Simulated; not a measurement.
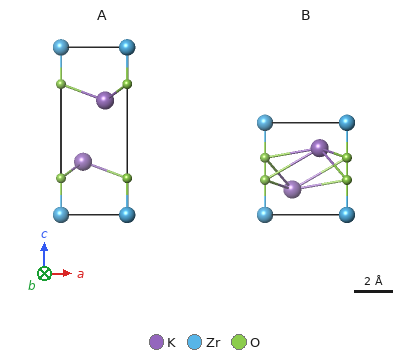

Two geometries of crystalline K₂ZrO₂ (a generated structure, set up in P-3m1) (coarse preliminary run), drawn at one scale. One is the start of a relaxation, the other its converged end. Style: ball-and-stick. Shown: the cell of the calculation, along the b axis.

The calculation used DFT PBE, scalar-relativistic, plane waves, PAW. (plane-wave cutoff 420 eV; k-point mesh 6 × 6 × 4; occupations gaussian; smearing width 0.1 eV; no spin polarisation; cell and atoms relaxed; force threshold 0.04 eV/Å; at most 70 steps)

> Which of the two is the end point?

Structure A is the relaxed one. Over 29 accepted moves (33 points after the start) the energy falls by 1545 meV per atom. The largest force component goes from 8.2 to 0.0031 eV/Å. The pressure goes from 19.39 to 0.08 GPa. At 4 points the geometry stayed and the basis and grid were re-selected for the new cell (energy shift of 123 meV per atom at most each time). The largest moves relative to the cell, 1.44 Å, are those of O atoms. Largest moves by element: O 1.44 Å, K 0.37 Å. Zr stays in place. Cell: a = b 5.076 → 4.098 Å (−19.3 %), c 4.939 → 8.984 Å (+81.9 %). Volume +18.6 %. Among the contacts that change: O–O 1.191 → 5.048 Å, K–O 3.389 → 4.791 Å, K–Zr 3.232 → 3.705 Å, K–O 2.975 → 2.525 Å. Near contacts open: O–O (1.19 → 5.05 Å). Bond angles that change, for instance: K–O–Zr 80.1° → 110.5°, O–K–O 117.1° → 108.5°, K–O–K 117.1° → 108.5°. The space group stays P-3m1 (No. 164).

The PBE cell relaxation behind this (5 atoms in its input) took 2.5 min on one thread of Intel Xeon Platinum 8259CL (Skylake/Cascade Lake), with a peak memory of 0.49 GiB. Launch command: `dft run input.yaml --threads 1 --pin off --max-ram 2560MiB --backend cpu --events-out ev --progress --plain --runs-dir out`. The host was shared, and the program was a development build.
